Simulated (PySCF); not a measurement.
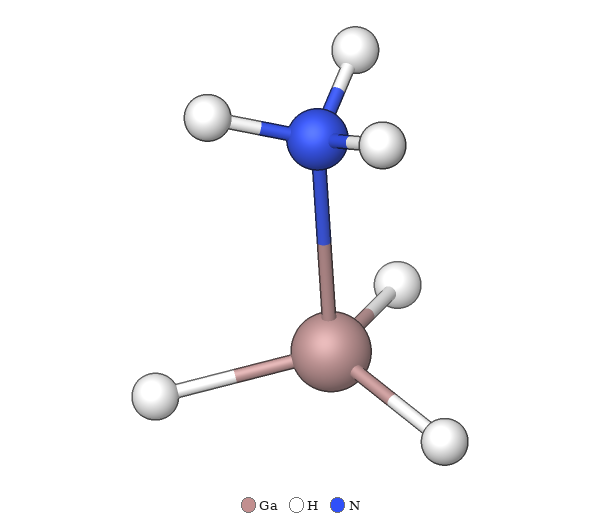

Computed geometry: PBE0-D4/def2-TZVP optimisation. No frequency run is at hand to confirm it as a minimum. Level of theory: RHF-CCSD(T), frozen core/def2-TZVPP, density fitting (PySCF 2.14.0).

What does the calculation give?

The species is GaH₆N.
- T1 diagnostic: 0.012

Timing: the CCSD(T)/def2-TZVPP run behind this (8 atoms in its input) took 2.5 min of wall time on 4 threads of Arm Neoverse V1. The host was shared with other jobs, which can slow a run.
